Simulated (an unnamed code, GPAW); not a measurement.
# CO in line between two Ti chains: relaxation, then transmission at several levels, part 2 of 3

Aim: the conductance of CO in line between two Ti chains after relaxation, and whether geometry, basis or functional moves it most.

GPAW 26.7.0 and the unnamed code; unnamed-code plane waves; relaxation of the junction with the lead ends held; PAW set soft_1 (the session's first sound run).

So far. Step 2 (Relaxing the atoms): The relaxation lowered the energy of the cell by 4.01 eV.

### 3. Plane-wave reference (PBE)

A plane-wave run comes first: its basis does not favour the atoms, so it serves as the reference for the orbital bases.

This step: unnamed-code plane waves; Landauer transmission by layers, zero bias; PAW set soft_1 (unnamed code).

Contents of input.yaml:

```yaml
crystal:
  lattice:
    - [9.0, 0.0, 0.0]
    - [0.0, 9.0, 0.0]
    - [0.0, 0.0, 38.9481]
  atoms:
    - { symbol: Ti, position: [0.5, 0.5, 0.0295264724] }
    - { symbol: Ti, position: [0.5, 0.5, 0.0885794172] }
    - { symbol: Ti, position: [0.5, 0.5, 0.147632362] }
    - { symbol: Ti, position: [0.5, 0.5, 0.2066853069] }
    - { symbol: Ti, position: [0.5, 0.5, 0.2657382517] }
    - { symbol: Ti, position: [0.5, 0.5, 0.3247911965] }
    - { symbol: Ti, position: [0.5131209461, 0.3655784482, 0.371094359] }
    - { symbol: Ti, position: [0.468941197, 0.5088326214, 0.4085254202] }
    - { symbol: C, position: [0.4905927949, 0.4707049094, 0.4591580051] }
    - { symbol: O, position: [0.4982464184, 0.4666693314, 0.490325611] }
    - { symbol: Ti, position: [0.4962545277, 0.4783380621, 0.5448522476] }
    - { symbol: Ti, position: [0.4978601799, 0.4866611355, 0.5928074869] }
    - { symbol: Ti, position: [0.5, 0.5, 0.6752088035] }
    - { symbol: Ti, position: [0.5, 0.5, 0.7342617483] }
    - { symbol: Ti, position: [0.5, 0.5, 0.7933146931] }
    - { symbol: Ti, position: [0.5, 0.5, 0.852367638] }
    - { symbol: Ti, position: [0.5, 0.5, 0.9114205828] }
    - { symbol: Ti, position: [0.5, 0.5, 0.9704735276] }
kpoints:
  mp_grid: { grid: [1, 1, 2] }
hamiltonian:
  xc: pbe
  pseudopotentials: { kind: paw, paw: { folder: soft_1 } }
scf:
  occupations: { method: fermi_dirac, width: 0.1 }
output:
  transmission:
    leads: [[0, 1]]
    e_range: [-2, 2]
    de: 0.025
    kmesh: [1, 1]
    reduced_basis: true
  write_potential: true
  write_density: true
  volumetric_format: npy
```

Command:

```bash
dft run input.yaml --threads 4 --pin off --max-ram 8192MiB --backend cpu --events-out ev --progress --plain --runs-dir out
```

Numbers of over 12 decimals in the logs are rounded to 6 here.

What it wrote:

```text
[...]
Crystal: 18 atoms, lattice volume = 3154.796 Å³
Basis set: ecut = 420 eV, 61583 PW (Γ)
Bands: 122, of which v1, the nominal top of the filled ones, is band 101 counted from 1 (100 counted from 0)
Symmetry: 1 space group operations
[...]
k-points: 2
[...]
SCF iter   1: F=—  HF=-40789.368968 eV  |F-HF|=—  |Δ(HF+E_count)|=         —  Δρ=5.26e-2  dr2=3.03e2  ethr=3.10e-3  ⟨swp⟩=7.0  Hψ=894  notcnv=0
[...]
SCF iter  18: F=-40756.264755 eV  HF=-40756.264755 eV  |F-HF|=2.96e-8  |Δ(HF+E_count)|=   8.92e-9  Δρ=6.22e-7  dr2=3.49e-8  ethr=4.95e-11  ⟨swp⟩=2.0  Hψ=366  notcnv=0
SCF 1 converged in 18 iterations: F = -40756.264755 eV  dr2 = 3.49e-8
[...]
transmission: 49 of 294 steps passed
transmission: 98 of 294 steps passed
[...]
transmission: 294 of 294 steps passed
WARN: The output density's exchange-correlation potential varies sharply where the density is thin. Do not read a vacuum level from v_tot or v_xc, or from such a field of the output density. On a cell that repeats whose density bears no net charge and no dipole along the vacuum's axis use v_es (v_loc + v_h of the components); under efield.dipole_correction with no amplitude use v_es + v_field, which holds any externa [...]
SCF converged after 18 iterations
Free energy (F): -40756.264755 eV
[...]
Internal energy: -40754.389400 eV  (E = F + TS)
E sigma→0 (E₀):  -40755.327077 eV
Entropy (-TS):   -1.875355 eV (-104.186 meV/atom)
Fermi energy:    -1.805828 eV
[...]
--- Band table (eV) ---
  k-point 0: bands = [... 97 lower, -1.8591, -1.8141, -1.8017, -1.7927, -1.7713, -1.7551, -1.7385, -1.6886, ... 38 higher]
  k-point 1: bands = [... 97 lower, -1.8633, -1.8127, -1.8024, -1.7921, -1.7719, -1.7523, -1.7392, -1.6883, ... 38 higher]
--- Transmission ---
  basis      : 717 plane waves across, 49 finite elements along
  points     : 1, standing for a mesh of 1 x 1
  filling    : by the input's occupations and mesh, since the crystals that have channels conduct as metals do. If one of these is a semiconductor, that mesh has misplaced its level
  energies   : 161 from -2.000000 to 2.000000 eV about the Fermi level, 0.025000 eV apart; the leads are filled to 0.000000 eV, and channels, transmission and decay are at 0.000000 eV
  crystal 0  : Ti1, at the sites [0, 1], period 2.3000 Å, over 27.60 Å; its Hamiltonian steps by up to 20.9 meV
    offset         : up to 0.0000 Å between an atom of the period and one for which it stands
    filled         : 26.2 meV under the level at which it is neutral
    channels       : 6.000000e0 a spin
    conductance    : 4.9132e14 S/m² at 300 K; may be off by some 0.1 % by where its bands' edges are placed, 8.1 % from the distance to neutral
  junction   : crystal 0 to crystal 0, 0.70 to 37.35 Å
    transmission   : 4.624078e-2 a spin
    error estimate : 1.015280e-4 a spin from the reduction of the transverse basis, at the most 2.012137e-2 at 0.550000 eV
    conductance    : 5.5466e12 S/m² at 300 K (5.5403e12 on every other energy)
    error estimate : 0.1 % from the energy spacing and 0.9 % from band edges of the leads and from resonances (wavevectors taken as independent; lower de), 1.0 % from the reduction of the transverse basis, 74.2 % from the steps of its leads' Hamiltonians or their offsets (lay more layers), 10.7 % from the distance to neutral
    resistance     : 1.7826e-1 Ω µm² beyond half of each lead's own
```

It took 2.3 min on 4 threads of Intel Xeon Platinum 8375C at 2.90GHz (Ice Lake), shared host; peak memory 4.8 GiB.

Numbers from this step:

| Property | Result |
| --- | --- |
| free energy | -40756.2648 eV |
| lead level | 0 eV from the Fermi level |
| transmission at the Fermi level (one spin) | 0.04624 |
| open channels of the lead at the Fermi level (one spin) | 6 |
| step of the potential along the lead | 20.9 meV |
| offset of the lead | 0 Å |
| filling of the lead less its bulk value, in size | 26.2 meV |
| conductance | 0.05799 G₀ |

One spin. The transmission, zone mean by energy, zero at the Fermi level:

```
energy (eV)  transmission, zone mean
    -2.0000                   4.5e-4
    -1.7500                  0.00113
    -1.5000                  0.00296
    -1.3750                    0.293
    -1.2500                  0.00947
    -1.1000                     1.27
    -1.0000                    0.104
    -0.7500                    0.133
    -0.5000                   0.0497
    -0.2500                   0.0425
     0.0000                   0.0462
     0.1500                    0.174
     0.2500                   0.0557
     0.5000                   0.0181
     0.7500                   0.0161
     1.0000                   0.0157
     1.2500                  0.00320
     1.5000                   0.0643
     1.7500                    0.498
     1.8500                    0.568
     2.0000                    0.458
```

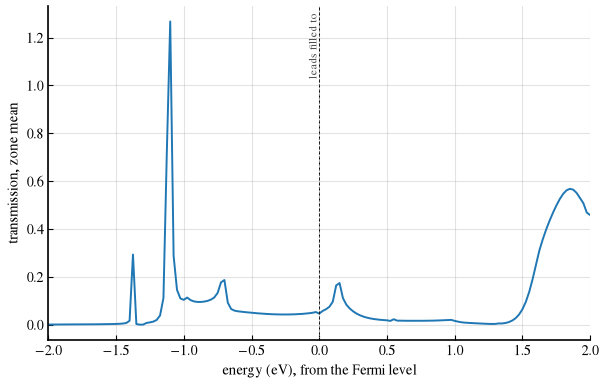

Transmission, zone mean, plotted against energy.

One spin. Open channels, zone mean against energy, zero at the Fermi level:

```
energy (eV)  open channels, zone mean
     -2.000                         1
     -1.500                         1
     -1.000                         3
     -0.500                         4
      0.000                         6
      0.500                         6
      1.000                         6
      1.500                         4
      2.000                         2
```

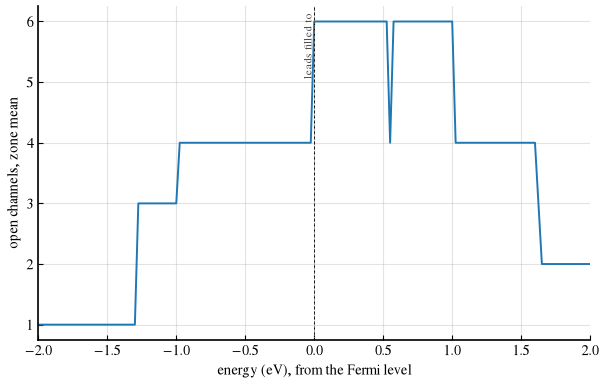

Open channels, zone mean, plotted against energy.

Crystal 0, spin -, k parallel (0, 0); distinct values, listed up to 1.5 1/Å. The Im kz of the slowest decaying states by energy, zero at the Fermi level:

```
energy (eV)  decay 1 (Å⁻¹)  decay 2 (Å⁻¹)  decay 3 (Å⁻¹)  decay 4 (Å⁻¹)
    -2.0000          0.427          0.427          0.483          0.913
    -1.7500          0.345          0.345          0.416          0.861
    -1.5000          0.232          0.232          0.337          0.804
    -1.2500          0.239          0.741          0.752          0.908
    -1.0000         0.0545          0.670          0.680          0.868
    -0.7500          0.586          0.596          0.825          0.825
    -0.5000          0.482          0.494          0.779          0.779
    -0.2500          0.339          0.354          0.729          0.729
     0.0000          0.674          0.674          0.901           1.05
     0.2500          0.611          0.611          0.863           1.01
     0.5000          0.535          0.535          0.823          0.978
     0.7500          0.431          0.432          0.781          0.940
     1.0000         0.0291          0.737          0.900           1.06
     1.2500          0.278          0.278          0.690          0.859
     1.5000          0.316          0.316          0.639          0.816
     1.7500          0.219          0.222          0.331          0.331
     2.0000          0.333          0.333          0.373          0.374
```

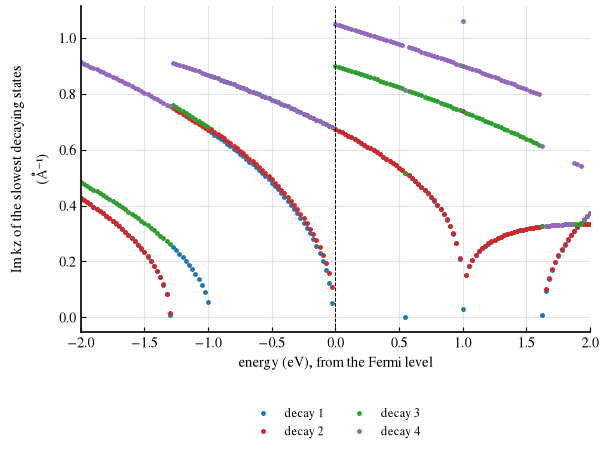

Im kz of the slowest decaying states, plotted against energy.

Crystal 0, spin -, k parallel (0, 0). Table of Re kz of states that move upwards by energy, zero at the Fermi level:

| energy (eV) | channel 1 (Å⁻¹) | channel 2 (Å⁻¹) | channel 3 (Å⁻¹) | channel 4 (Å⁻¹) | channel 5 (Å⁻¹) | channel 6 (Å⁻¹) |
| --- | --- | --- | --- | --- | --- | --- |
| -2.0000 | 0.290 | - | - | - | - | - |
| -1.7500 | 0.356 | - | - | - | - | - |
| -1.5000 | 0.416 | - | - | - | - | - |
| -1.2500 | -1.25 | -1.25 | 0.471 | - | - | - |
| -1.0000 | -1.08 | -1.08 | 0.525 | - | - | - |
| -0.7500 | -0.968 | -0.968 | 0.222 | 0.576 | - | - |
| -0.5000 | -0.879 | -0.879 | 0.315 | 0.627 | - | - |
| -0.2500 | -0.799 | -0.799 | 0.384 | 0.676 | - | - |
| 0.0000 | -0.723 | -0.722 | 0.0375 | 0.102 | 0.441 | 0.723 |
| 0.2500 | -0.646 | -0.645 | 0.372 | 0.382 | 0.491 | 0.771 |
| 0.5000 | -0.563 | -0.563 | 0.536 | 0.537 | 0.543 | 0.817 |
| 0.7500 | -0.461 | -0.461 | 0.578 | 0.676 | 0.681 | 0.862 |
| 1.0000 | -0.141 | 0.0990 | 0.617 | 0.810 | 0.813 | 0.907 |
| 1.2500 | 0.655 | 0.951 | 0.951 | 0.955 | - | - |
| 1.5000 | 0.691 | 0.996 | 1.13 | 1.14 | - | - |
| 1.7500 | 0.727 | 1.04 | - | - | - | - |
| 2.0000 | 0.762 | 1.09 | - | - | - | - |

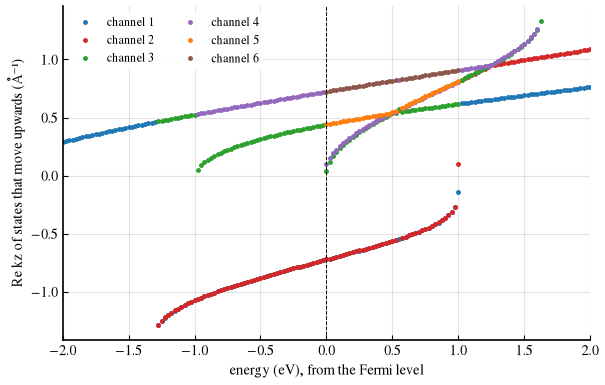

Re kz of states that move upwards, plotted against energy.

The electrostatic potential energy of an electron (with the applied field's), less the Fermi level, planar mean oscillates, so the rows of the table below give means over windows of 2.31 Å about each position, cut where the curve ends. Its first 14 maxima inside the range that stand out by 2 % of the span (Å: eV): 2.3: 3.07, 4.6: 3.07, 6.9: 3.06, 9.2: 3.07, 11.5: 3.06, 13.6: 2.41, 15.1: 1.66, 17.2: 3.12, 18.5: 2.88, 19.8: 3.04, 22.2: 2.77, 24.7: 3.30, 27.4: 3.16, 29.7: 3.05. Its first 14 minima: 1.2: 1.64, 3.5: 1.63, 5.8: 1.64, 8.1: 1.63, 10.4: 1.63, 12.7: 1.60, 14.6: 1.50, 15.9: 1.38, 17.9: 2.37, 19.0: 2.55, 21.2: 1.56, 23.1: 1.64, 26.3: 1.53, 28.6: 1.70.

Table of electrostatic potential energy of an electron (with the applied field's), less the Fermi level, planar mean by z; means over each step:

```
z (Å)  electrostatic potential energy of an electron (with the applied field's), less the Fermi level, planar mean (eV)
 1.16                                                                                                              2.35
 3.46                                                                                                              2.34
 5.77                                                                                                              2.35
 8.08                                                                                                              2.34
10.39                                                                                                              2.34
12.70                                                                                                              2.16
15.01                                                                                                              1.59
17.32                                                                                                              2.60
19.63                                                                                                              2.68
21.94                                                                                                              2.07
24.25                                                                                                              2.75
26.56                                                                                                              2.30
28.87                                                                                                              2.38
31.18                                                                                                              2.34
33.49                                                                                                              2.36
35.80                                                                                                              2.34
38.11                                                                                                              2.18
```

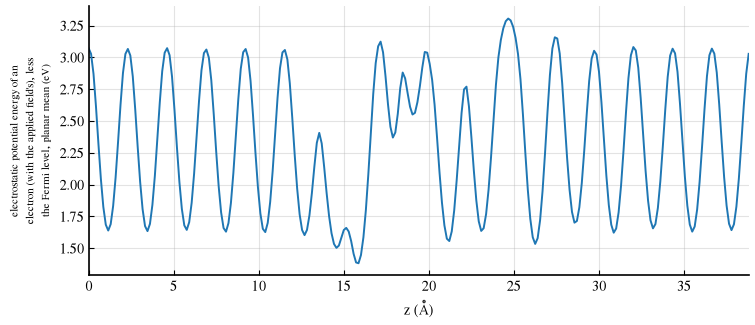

Electrostatic potential energy of an electron (with the applied field's), less the Fermi level, planar mean against z.

The valence density, planar mean oscillates, so the rows of the table below give means over windows of 2.31 Å about each position, cut where the curve ends. Its first 14 maxima inside the range that stand out by 2 % of the span (Å: e/Å³): 1.2: 0.135, 3.5: 0.135, 5.8: 0.135, 8.1: 0.135, 10.4: 0.134, 12.7: 0.139, 14.4: 0.147, 15.9: 0.141, 17.6: 0.0397, 19.0: 0.0837, 21.2: 0.136, 23.1: 0.135, 26.3: 0.134, 28.6: 0.135. Its first 14 minima: 2.3: 0.0206, 4.6: 0.0206, 6.9: 0.0205, 9.2: 0.0207, 11.5: 0.0205, 13.6: 0.0320, 15.1: 0.0529, 16.9: 0.0201, 18.2: 0.0351, 20.2: 0.0101, 22.2: 0.0353, 24.7: 0.00927, 27.4: 0.0218, 29.7: 0.0203.

The valence density, planar mean by z; means over each step:

```csv
z (Å),"valence density, planar mean (e/Å³)"
1.16,0.0642
3.46,0.0642
5.77,0.0643
8.08,0.0642
10.39,0.0642
12.70,0.0689
15.01,0.105
17.32,0.0389
19.63,0.0432
21.94,0.0869
24.25,0.0345
26.56,0.0632
28.87,0.0643
31.18,0.0642
33.49,0.0643
35.80,0.0642
38.11,0.0749
```

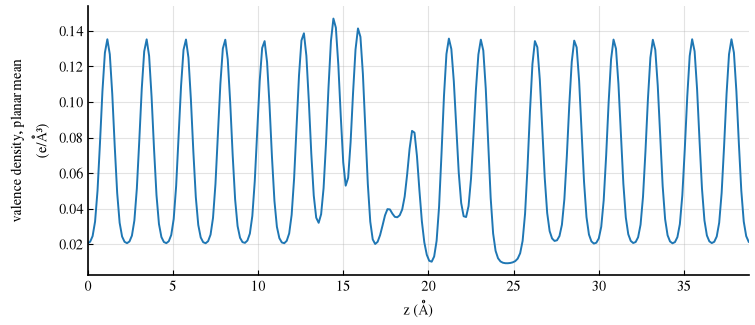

Valence density, planar mean against z.

The largest of the program's own error estimates on the conductance is 74 %. T at the Fermi level is 0.0462 of 6 open channels a spin.

### 4. GPAW, dzp

Localised orbitals split the wire into layers that couple to their neighbours alone, which is what the Green's function method needs; double zeta with polarisation is the usual level for numbers.

This step: GPAW LCAO, PAW setups; Landauer transmission from Green's functions with principal layers (ASE), zero bias (GPAW 26.7.0).

Contents of run.py:

```python
import json
import numpy as np
from ase import Atoms
from ase.transport.calculators import TransportCalculator
from gpaw import GPAW, FermiDirac
from gpaw.lcao.tools import get_lcao_hamiltonian
from scipy.linalg import eigh

# The junction with lead layers at both ends, along the third cell vector
device = Atoms(
    ['Ti', 'Ti', 'Ti', 'Ti', 'Ti', 'Ti', 'Ti', 'Ti', 'C', 'O', 'Ti', 'Ti', 'Ti', 'Ti', 'Ti', 'Ti', 'Ti', 'Ti'],
    positions=[
        [4.50000, 4.50000, 1.15000],
        [4.50000, 4.50000, 3.45000],
        [4.50000, 4.50000, 5.75000],
        [4.50000, 4.50000, 8.05000],
        [4.50000, 4.50000, 10.35000],
        [4.50000, 4.50000, 12.65000],
        [4.61809, 3.29021, 14.45342],
        [4.22047, 4.57949, 15.91129],
        [4.41534, 4.23634, 17.88333],
        [4.48422, 4.20002, 19.09725],
        [4.46629, 4.30504, 21.22096],
        [4.48074, 4.37995, 23.08873],
        [4.50000, 4.50000, 26.29810],
        [4.50000, 4.50000, 28.59810],
        [4.50000, 4.50000, 30.89810],
        [4.50000, 4.50000, 33.19810],
        [4.50000, 4.50000, 35.49810],
        [4.50000, 4.50000, 37.79810]],
    cell=[[9.0, 0.0, 0.0], [0.0, 9.0, 0.0], [0.0, 0.0, 38.9481]],
    pbc=True)

# One principal layer of the lead: the first 5 atoms of the device
lead = Atoms(
    ['Ti', 'Ti', 'Ti', 'Ti', 'Ti'],
    positions=[
        [4.50000, 4.50000, 1.15000],
        [4.50000, 4.50000, 3.45000],
        [4.50000, 4.50000, 5.75000],
        [4.50000, 4.50000, 8.05000],
        [4.50000, 4.50000, 10.35000]],
    cell=[[9.0, 0.0, 0.0], [0.0, 9.0, 0.0], [0.0, 0.0, 11.5]],
    pbc=True)

settings = dict(mode='lcao', basis='dzp', xc='PBE', h=0.18,
                occupations=FermiDirac(0.1), maxiter=250,
                mixer=dict(beta=0.1, nmaxold=8, weight=100.0),
                convergence=dict(density=0.0001))
energies = np.arange(-2, 2 + 1e-9, 0.025)
eta = 0.0001
n1, n2 = 1, 1
# k and -k transmit alike, so half of the mesh across the current serves
mesh = [(i, j) for i in range(n1) for j in range(n2) if (i, j) <= (-i % n1, -j % n2)]
weights = np.array([1 if (i, j) == (-i % n1, -j % n2) else 2 for i, j in mesh]) / (n1 * n2)

# [... helper functions left out ...]
fermi_lead = ground_state(lead, (1, 1, 10), 'lead.txt')
fermi_device = ground_state(device, (1, 1, 2), 'device.txt')
# [... loop over the mesh left out, but for ...]
        # Shift the lead onto the potential of the device's first layer
        shift = ((H[:, 0, 0] - H0[:, 0, 0]) / S0[0, 0]).real.mean()
# [...]
kT = 8.617333e-5 * 300
bias = [0.1, 0.2, 0.5, 1.0, 1.5, 2.0]
# [... integrals and printing left out ...]
```

Command:

```bash
OMP_NUM_THREADS=1 OPENBLAS_NUM_THREADS=1 python run.py
```

What it wrote:

```text
basis functions: device 490, principal layer 145
Fermi level: lead -2.0137 eV, device -1.9911 eV; lead shifted by -0.0081 eV
largest coupling past the next layer 1.94e-07 eV, largest misfit of the first layer 0.059 eV
  E-E_F (eV)   T (one spin)  [channel counts left out]
    -2.000    8.7844e-04
    -1.975    9.6470e-04
    -1.950    1.0576e-03
    -1.925    1.1574e-03
    -1.900    1.2646e-03
    -1.875    1.3795e-03
    -1.850    1.5026e-03
    -1.825    1.6348e-03
    -1.800    1.7768e-03
    -1.775    1.9300e-03
    -1.750    2.0960e-03
    -1.725    2.2771e-03
    -1.700    2.4766e-03
    -1.675    2.6991e-03
    -1.650    2.9514e-03
    -1.625    3.2440e-03
[...]
1.825    4.4030e-01
     1.850    4.1945e-01
     1.875    3.9408e-01
     1.900    3.6677e-01
     1.925    3.4024e-01
     1.950    3.2799e-01
     1.975    3.6738e-01
     2.000    1.6845e-01
conductance at 300 K: 0.051288 G0 a cell; thermopower -26.93 uV/K
current from the zero-bias T(E) at 0.1 V: 0.4053 uA
current from the zero-bias T(E) at 0.2 V: 0.86796 uA
current from the zero-bias T(E) at 0.5 V: 2.4678 uA
current from the zero-bias T(E) at 1.0 V: 3.7028 uA
current from the zero-bias T(E) at 1.5 V: 5.0773 uA
current from the zero-bias T(E) at 2.0 V: 6.28 uA
```

This step gave:

| Quantity | Value |
| --- | --- |
| conductance | 0.05129 G₀ |
| largest coupling past the next principal layer | 1.94e-7 eV |
| largest misfit of the first principal layer | 0.05892 eV |
| shift that aligns the lead | -0.008081 eV |
| basis functions of the junction | 490 |
| basis functions of a principal layer | 145 |
| transmission at the Fermi level (one spin) | 0.04919 |

One spin. Table of transmission, zone mean by energy, zero at the Fermi level:

```csv
energy (eV),"transmission, zone mean"
-2.0000,8.8e-4
-1.7500,0.00210
-1.5000,0.00667
-1.4250,0.0786
-1.2500,0.0493
-1.0000,0.0359
-0.7500,0.0638
-0.7000,0.0922
-0.5000,0.0372
-0.2500,0.0367
0.0000,0.0492
0.1500,0.240
0.2500,0.0466
0.5000,0.0164
0.7500,0.0162
1.0000,0.00989
1.2500,0.00281
1.5000,0.0660
1.7500,0.454
2.0000,0.168
```

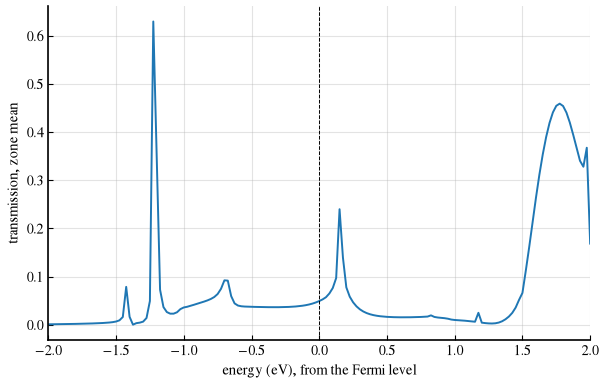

Transmission, zone mean against energy.

Not self-consistent under bias; the bias window is split evenly. Table of current through one cell, from the zero-bias transmission by bias:

```csv
bias (V),"current through one cell, from the zero-bias transmission (μA)"
0.100,0.405
0.200,0.868
0.500,2.47
1.000,3.70
1.500,5.08
2.000,6.28
```

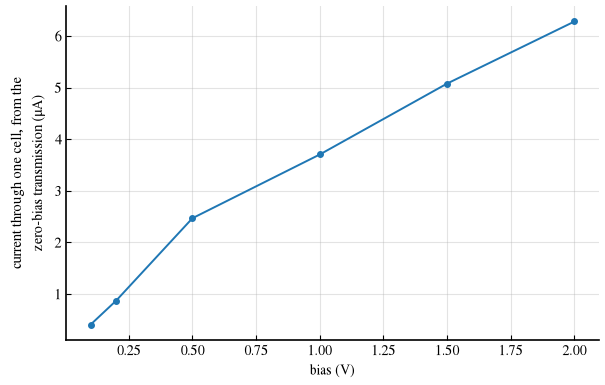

Current through one cell, from the zero-bias transmission, plotted against bias.

Transmission of the three most open eigenchannels against energy, zero at the Fermi level:

```
energy (eV)  channel 1  channel 2  channel 3
     -2.000     8.8e-4     1.9e-9          0
     -1.500    0.00667     1.2e-9          0
     -1.000     0.0293    0.00412    0.00244
     -0.500     0.0345    0.00178     8.9e-4
      0.000     0.0335     0.0155     1.1e-4
      0.500     0.0102    0.00396    0.00208
      1.000    0.00921     6.7e-4     9.1e-6
      1.500     0.0654     6.7e-4     6.7e-7
      2.000      0.163    0.00564    9.3e-11
```

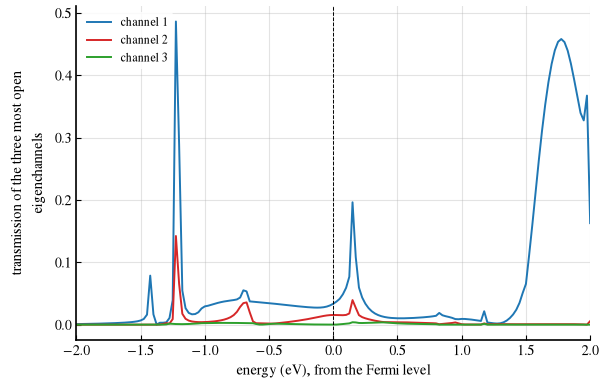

Transmission of the three most open eigenchannels, plotted against energy.

At the Fermi level T is 0.0492 against 0.0462 in plane waves. Couplings past the next layer reach 1.9e-7 eV, small enough to drop; the matrix elements of the cell's first layer differ from the bulk lead's by up to 0.059 eV. That layer keeps its own values in the calculation, and only beyond it is the lead taken as perfect. The Fermi levels of lead and junction count from different zeros of potential, one for each periodic cell; with both set to zero, the small remaining shift is what aligns them. By hand: G = 0.05129 × 77.48 μS = 3.97 μS, a resistance of 252 kΩ; at 0.1 V a linear junction would pass 0.397 μA, and the integral over the bias window gives 0.405 μA.

(Continued in part 3 of 3.)

[Logs are printed without paths, hosts, clocks, repeated set-up lines and the standing remarks that a program may print on its own settings, such as how far it seeks lower states.]

[Hosts, paths, dates, database ids (printed as entryN), source tags and the programs' standing remarks are cut or masked in the printed files.]
